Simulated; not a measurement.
## YbGe$_{2}$Ru$_{2}$: single-point calculation

YbGe$_{2}$Ru$_{2}$ (I4/mmm, 5 atoms in the cell), computed with DFT PBEsol, scalar-relativistic, plane waves, PAW, no spin polarisation.

The structure was built on a prototype by a generator; it need not be a known phase. Figures and captions count atoms from 1; the log counts them from 0 in places.

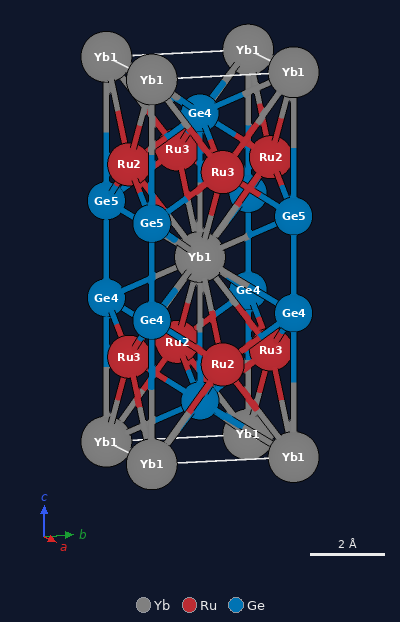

Fig. 1: The structure as given in the input (ball-and-stick view of the cell 2 times as large as that of the calculation, set on its symmetry axes, seen slightly off an axis; atoms are numbered from 1 in the order of the input). An atom can appear more than once, as a periodic image.

Input file:
```yaml
crystal:
  lattice:
    - [-2.02585964, 2.02585964, 5.30534529]
    - [2.02585964, -2.02585964, 5.30534529]
    - [2.02585964, 2.02585964, -5.30534529]
  atoms:
    - { symbol: Yb, position: [0.0, 0.0, 0.0] }
    - { symbol: Ru, position: [0.75, 0.25, 0.5] }
    - { symbol: Ru, position: [0.25, 0.75, 0.5] }
    - { symbol: Ge, position: [0.374, 0.374, 0.0] }
    - { symbol: Ge, position: [0.626, 0.626, 0.0] }
basis:
  ecutwfc: 420
kpoints:
  mp_grid: { grid: [6, 6, 6] }
hamiltonian:
  xc: pbesol
scf:
  occupations: { method: gaussian, width: 0.1 }
output:
  forces: true
  stress: true
  eigenvalues: true
```

Launched with:
```bash
dft run input.yaml --threads 8 --pin off --max-ram 14336MiB --backend cpu --events-out ev --progress --plain --runs-dir out
```

Output:
```
basis.fft_grid_basis auto: the FFT boxes are laid along the combinations [[1, 0, 1], [0, 1, 1], [0, 0, 1]] of the cell's own vectors, 4.052, 4.052 and 6.030 Å long. The dense box has 30×30×45 points. Along the cell's own vectors, as sized, it would have 45×45×45, 2.25 times as many. Of the 16 symmetry operations that the crystal satisfies within crystal.symmetry.tolerance (time reversal apart; of a slab, those that keep its plane) the dense box along the cell's own vectors carries 16, and the one as laid loses 12 of those. basis.fft_grid_basis: typed keeps the cell's own vectors: state it where this run's energies or levels are differenced outside the engine with another run's, or held beside a run that keeps those vectors.
Engine: dft, x86_64-unknown-linux-gnu
Pseudopotentials: kind: paw
Pseudopotential: Yb, paw, valence charge 24, recommended cutoff 420 eV (normal), Yb.paw
Pseudopotential: Ru, paw, valence charge 16, recommended cutoff 420 eV (normal), Ru.paw
Pseudopotential: Ge, paw, valence charge 14, recommended cutoff 420 eV (normal), Ge.paw
Functional definition: PBEsol
  exchange = pbesol_x
  correlation = pbesol_c
Crystal: 5 atoms, lattice volume = 87.095 Å³
Basis set: ecut = 420 eV, 1701 PW (Γ), FFT grids on a1+a3, a2+a3, a3, exchange–correlation on 60×60×90 points (8 copies of the dense FFT grid, shifted against one another)
Bands: 51, of which v1, the nominal top of the filled ones, is band 42 counted from 1 (41 counted from 0)
Symmetry: 16 space group operations
Space group: I4/mmm (ITA 139), of the structure as read, at distance tolerance 4.4e-5 Å
k-points: 30 of 216
Non-local potential: Yb, projectors of the file, l = 0: 3, l = 1: 2, l = 2: 2, l = 3: 3
Non-local potential: Ru, projectors of the file, l = 0: 3, l = 1: 2, l = 2: 2, l = 3: 1
Non-local potential: Ge, projectors of the file, l = 0: 2, l = 1: 2, l = 2: 3, l = 3: 1
PAW form: soft (Blöchl's): semilocal exchange-correlation on the pseudo side does not see the compensation charge
PAW frozen core: Yb, regenerated for the run's functional, and the local potential with it (the file was generated under x = pbe(κ = 0.804, μ = 0.2195149727645171), c = pbe(β = 0.06672455060314922))
PAW frozen core: Ru, regenerated for the run's functional, and the local potential with it (the file was generated under x = pbe(κ = 0.804, μ = 0.2195149727645171), c = pbe(β = 0.06672455060314922))
PAW frozen core: Ge, regenerated for the run's functional, and the local potential with it (the file was generated under x = pbe(κ = 0.804, μ = 0.2195149727645171), c = pbe(β = 0.06672455060314922))
PAW one-centre angular grid: Yb, 590 points (default); XC on 64 Gauss nodes
PAW one-centre angular grid: Ru, 590 points (default); XC on 64 Gauss nodes
PAW one-centre angular grid: Ge, 590 points (default); XC on 64 Gauss nodes
Initial density: superposition of atomic densities (neutral atoms: chi_scale 0, normalization atom), corrected by the library's trained network
Initial wavefunctions: pseudopotential atomic-orbital guess
Functional: x = pbesol(κ = 0.804, μ = 0.12345679012345678), c = pbesol(β = 0.046)
SCF iter   1: F=—  HF=-33819.187404 eV  |F-HF|=—  |Δ(HF+E_count)|=         —  Δρ=1.80e-2  dr2=4.75e-1  ethr=1.77e-3  ⟨swp⟩=6.1  Hψ=5477  notcnv=0  defer=7
preconditioner: auto → Kerker (q_TF=auto, 2.712 Å⁻¹)  [metal: Δε(μ)=0.067 eV  Ē_g=14.396 eV  σ=0.100 eV  W_gap=0.34  n_scr=32 (ndim 8)  ℏωp=32.3 eV  f_vac=0.000  D(μ)=4.62/eV (n_scr^D=32)]
SCF iter   2: F=—  HF=-33819.160291 eV  |F-HF|=—  |Δ(HF+E_count)|=   2.71e-2  Δρ=6.51e-3  dr2=7.81e-2  ethr=5.65e-4  ⟨swp⟩=2.0  Hψ=2295  notcnv=0  defer=13
SCF iter   3: F=—  HF=-33819.152697 eV  |F-HF|=—  |Δ(HF+E_count)|=   7.59e-3  Δρ=1.73e-3  dr2=1.73e-3  ethr=9.30e-5  ⟨swp⟩=1.9  Hψ=1897  notcnv=0  defer=13
SCF iter   4: F=—  HF=-33819.152849 eV  |F-HF|=—  |Δ(HF+E_count)|=   1.52e-4  Δρ=7.54e-4  dr2=3.86e-4  ethr=2.06e-6  ⟨swp⟩=2.2  Hψ=2509  notcnv=0  defer=13
SCF iter   5: F=—  HF=-33819.152868 eV  |F-HF|=—  |Δ(HF+E_count)|=   1.91e-5  Δρ=3.02e-4  dr2=1.00e-4  ethr=4.60e-7  ⟨swp⟩=2.1  Hψ=2605  notcnv=0  defer=13
SCF iter   6: F=—  HF=-33819.152820 eV  |F-HF|=—  |Δ(HF+E_count)|=   4.76e-5  Δρ=2.37e-4  dr2=4.84e-5  ethr=1.19e-7  ⟨swp⟩=2.0  Hψ=2657  notcnv=0  defer=13
SCF iter   7: F=—  HF=-33819.152819 eV  |F-HF|=—  |Δ(HF+E_count)|=   9.21e-7  Δρ=2.18e-4  dr2=4.82e-5  ethr=5.76e-8  ⟨swp⟩=2.0  Hψ=2273  notcnv=0  defer=13
SCF iter   8: F=—  HF=-33819.152819 eV  |F-HF|=—  |Δ(HF+E_count)|=   3.29e-7  Δρ=1.19e-4  dr2=1.52e-5  ethr=5.74e-8  ⟨swp⟩=1.0  Hψ=1438  notcnv=0  defer=13
SCF iter   9: F=—  HF=-33819.152819 eV  |F-HF|=—  |Δ(HF+E_count)|=   2.34e-7  Δρ=4.58e-5  dr2=2.21e-6  ethr=1.81e-8  ⟨swp⟩=1.3  Hψ=1456  notcnv=0  defer=13
SCF iter  10: F=-33819.152818 eV  HF=-33819.152819 eV  |F-HF|=1.07e-7  |Δ(HF+E_count)|=   1.06e-7  Δρ=7.92e-6  dr2=7.00e-8  ethr=1.19e-10  ⟨swp⟩=9.8  Hψ=8163  notcnv=0
SCF 1 converged in 10 iterations: F = -33819.152818 eV  dr2 = 7.00e-8
  greatest PAW one-centre occupation: 0.999 electrons in one spin orbital (limit 2), on the Ru atom at site 2 (counted from 0), in its partial waves of l = 0
```

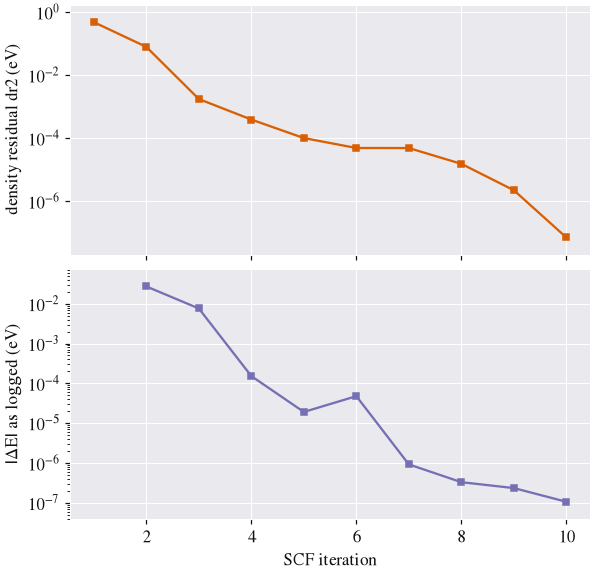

Fig. 2: Convergence of the self-consistent field: density residual dr2 and size of the energy change against the SCF iteration. The residual falls at every step.

```
SCF converged after 10 iterations
Free energy (F): -33819.152818 eV
Harris-Foulkes:  -33819.152819 eV  (|F-HF|=1.07e-7)
Internal energy: -33819.125084 eV  (E = F + TS)
E sigma→0 (E₀):  -33819.138951 eV
Entropy (-TS):   -0.027735 eV (-5.547 meV/atom)
Fermi energy:    16.138323 eV
--- Per-component energies (eV) ---
  E_band       = -256.179514
  E_kinetic    = 1619.282727
  E_local      = -12643.653894  (includes V_loc(G=0)·N_el)
  E_nonlocal   = 2082.242759
  E_hartree    = 5228.157214
  E_xc         = -696.009763
  E_vxc        = -816.299123  (∫ρ·V_xc dr)
  E_paw        = -17992.513454  (= ΣΔE_a)
  E_vpaw       = -954.053669  (= ΣTr[D̂ρ^β])
  E_aug_tail   = 0.000375  (compensation charges beyond the density's cutoff)
  E_ewald      = -11420.102707
  E_core_change = 3.471658  (= ΣΔE_core)
  E_smearing   = -0.027735  (= −TS)
  E_closure    = -0.000000  (closes the sum)
  Σ components = -33819.152818   (vs F -33819.152818, Δ=0.00e0)
--- Forces (eV/Å), atoms counted from 1 ---
  atom   1  Yb    -0.00000000     0.00000000     0.00000000
  atom   2  Ru     0.00000000     0.00000000     0.00000000
  atom   3  Ru     0.00000000     0.00000000     0.00000000
  atom   4  Ge     0.00000000    -0.00000000     0.37193460
  atom   5  Ge    -0.00000000    -0.00000000    -0.37193460
  max |Σ_I F_I| component: 5.55e-17 eV/Å
--- Stress (GPa, compression-positive) ---
        2.835323      -0.000000       0.000000
       -0.000000       2.835323      -0.000000
        0.000000      -0.000000      -5.096003
  P = ⅓ Tr σ = 0.1915 GPa (1.915 kbar)
--- Band table (eV; the first three rows and the last of 30) ---
  k-point 0: bands = ["-55.8802", "-55.8253", "-35.1179", "-26.1021", "-26.1021", "-25.9121", "-25.8435", "-25.8217", "-25.8217", "-7.9154", "-7.8954", "-7.8954", "-7.8316", "-7.8316", "-7.8279", "-7.8227", "-7.8104", "-7.8049", "-7.7975", "-7.4277", "-7.4277", "-7.3430", "5.1763", "7.9454", "10.4893", "12.2277", "12.2277", "12.5354", "13.0482", "14.7176", "14.7176", "15.1347", "15.4010", "15.8052", "15.8052", "15.8484", "15.8703", "15.9014", "15.9014", "16.0623", "16.4762", "16.4762", "16.5742", "16.8529", "17.9486", "19.2550", "19.7338", "19.7338", "20.5999", "21.6240", "23.2694"]
  k-point 1: bands = ["-55.8733", "-55.8321", "-35.1171", "-26.1122", "-26.0260", "-25.9030", "-25.9029", "-25.8516", "-25.8146", "-7.9154", "-7.9002", "-7.8877", "-7.8362", "-7.8357", "-7.8251", "-7.8247", "-7.8236", "-7.8027", "-7.7956", "-7.4449", "-7.4411", "-7.3410", "5.6141", "8.0489", "11.0018", "11.5788", "12.5314", "12.9586", "13.0733", "13.7056", "14.8607", "15.1702", "15.1926", "15.7200", "15.7597", "15.8347", "15.8557", "15.8752", "15.9088", "15.9749", "15.9847", "16.0859", "16.2423", "16.6781", "17.8467", "18.2943", "20.0747", "20.7372", "21.5076", "21.7157", "23.0885"]
  k-point 2: bands = ["-55.8594", "-55.8457", "-35.1156", "-26.1322", "-26.0631", "-25.8846", "-25.8715", "-25.8676", "-25.8003", "-7.9158", "-7.9106", "-7.8980", "-7.8427", "-7.8406", "-7.8242", "-7.8232", "-7.8208", "-7.8144", "-7.7909", "-7.4752", "-7.4687", "-7.3262", "6.4096", "8.2451", "10.8924", "12.0619", "12.3391", "13.1690", "13.4173", "13.6672", "14.2974", "14.3711", "15.0079", "15.3074", "15.4382", "15.7198", "15.8396", "15.8506", "15.8846", "15.8917", "15.9093", "15.9191", "15.9610", "16.3764", "17.8612", "18.5318", "20.4663", "20.6467", "21.4845", "21.9837", "22.1987"]
  k-point 29: bands = ["-55.8802", "-55.8253", "-35.1180", "-26.1021", "-26.1021", "-25.9117", "-25.8435", "-25.8217", "-25.8217", "-7.9141", "-7.8923", "-7.8923", "-7.8360", "-7.8360", "-7.8342", "-7.8166", "-7.8044", "-7.8034", "-7.8024", "-7.4255", "-7.4255", "-7.3563", "6.1230", "6.5727", "10.6350", "12.2761", "12.2761", "12.5469", "12.8948", "14.2597", "14.2597", "14.4313", "15.7953", "15.7953", "15.8047", "15.8609", "15.8885", "15.8948", "15.8948", "16.5800", "16.8073", "16.9015", "16.9015", "17.9485", "18.8080", "19.5868", "20.2438", "20.3765", "20.9463", "20.9463", "22.8685"]
```

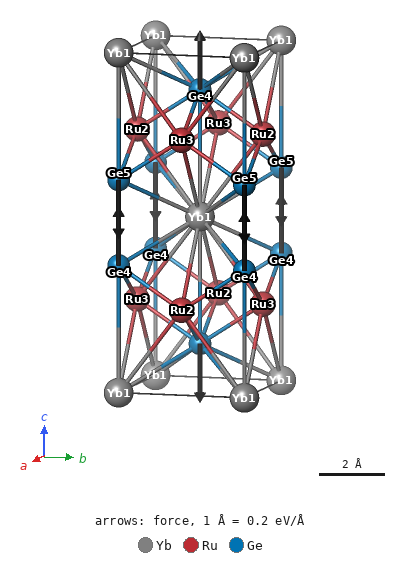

Fig. 3: Forces on the atoms as black arrows (ball-and-stick view of the cell 2 times as large as that of the calculation, set on its symmetry axes, seen slightly off an axis; atoms are numbered from 1 in the order of the input). The largest act on Ge4, Ge5 (0.37 eV/Å). The geometry is not a stationary point of this energy.

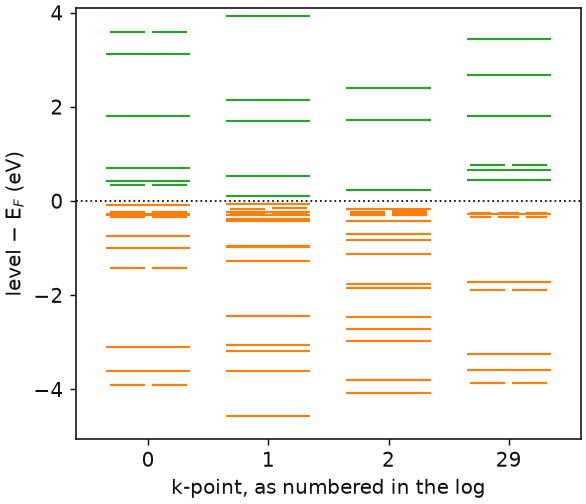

Fig. 4: Kohn–Sham levels near the Fermi level (dotted) at the few k-points that the log prints; levels within 0.02 eV of each other stand side by side. The system is metallic on the full mesh.

Key numbers:

- outcome: converged
- space group (tolerance 0.01 Å): I4/mmm (139)
- electrons treated: 84
- free energy: −33819.1528 eV
- Fermi energy: 16.138 eV
- gap on the k-point mesh: none (metallic)
- pressure: 0.19 GPa
- largest force (length of the vector): 0.372 eV/Å
- hardware: 8 threads of Intel Xeon @ 2.50GHz (Skylake/Cascade Lake), 64 GiB of memory available, shared host
- wall time: 2.3 s (CPU time 13 s)
- peak memory: 0.66 GiB
